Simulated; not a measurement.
# Where the states of glassy 58SiO₂-42ZnO (mol %) lie

Glassy 58SiO₂-42ZnO (mol %). The cell has 67 atoms. It was melted and quenched with a classical force field, then relaxed with the functional used here. Computed with PBE (a plane-wave cutoff of 420 eV and the Γ point alone). The curves show what each element contributes.

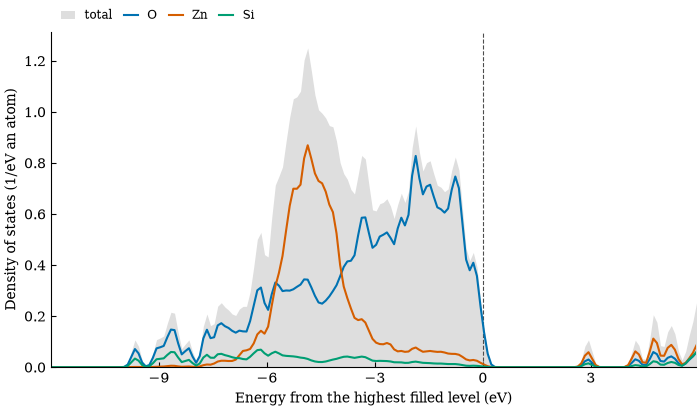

The gap between the highest filled and the lowest empty level is 2.9 eV. Only the Γ point was run; other k-points may narrow this a little. The uppermost 1.5 eV of filled states are almost all O p. The coloured curves come from projections on atomic orbitals, which miss part of the empty states. The lone peak at 2.9 eV is a single level: the Γ point catches only the bottom of that band, and more k-points would fill the empty stretch above it. Gaps from PBE are as a rule too small. This cell is one sample of the disorder; single levels at the edges of the gap, and with them its width, differ from sample to sample.

The run (SCF and DOS, PBE, Zn11Si15O41, 67 atoms, k-mesh 1×1×1, cutoff 420 eV) took 16 s on 4 threads of Arm Neoverse V1, shared host.
